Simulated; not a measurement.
# Distances in 50B₂O₃–25SiO₂–12CaO–12Na₂O (mol %) glass

A 50B₂O₃–25SiO₂–12CaO–12Na₂O (mol %) glass at 2.40 g/cm³. The cell comes from a melt at 3000 K, run with Guillot and Sator's pair potential (2007) with the boron terms of Wang and co-workers (2018) and cooled to 300 K at 20 K/ps; the structure is a snapshot at 300 K. g(r) compares the number of pairs at each distance with that of a uniform spread of atoms; distances are smeared by 0.05 Å. Other pairs aren't drawn.

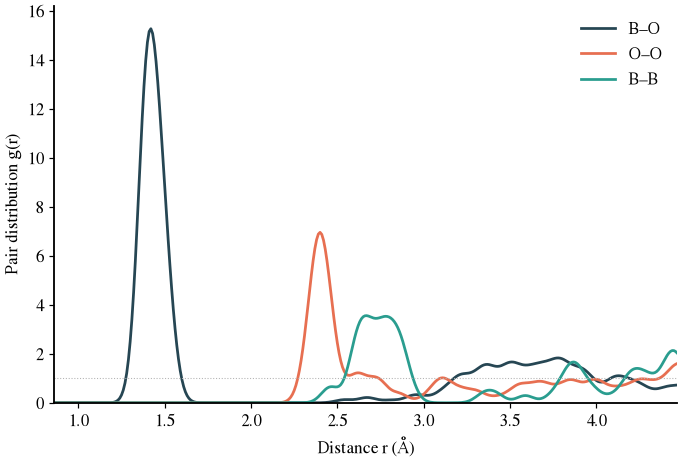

The B–O bonds average 1.44 Å, with a spread of 0.05 Å, and no B–O pair lies between 1.56 and 2.53 Å, so neighbours can be counted without a choice of cutoff: 3.50 for each B atom on average. Beyond 4.5 Å, half the width of the box, the cell's own copies would show.

Values given without a source come from calculations.

Run time: 6.1 s on 4 threads of Arm Neoverse V1, shared host (SCF, PBE, Na2CaSi2B8O18, 62 atoms, k-mesh 1×1×1, cutoff 420 eV).
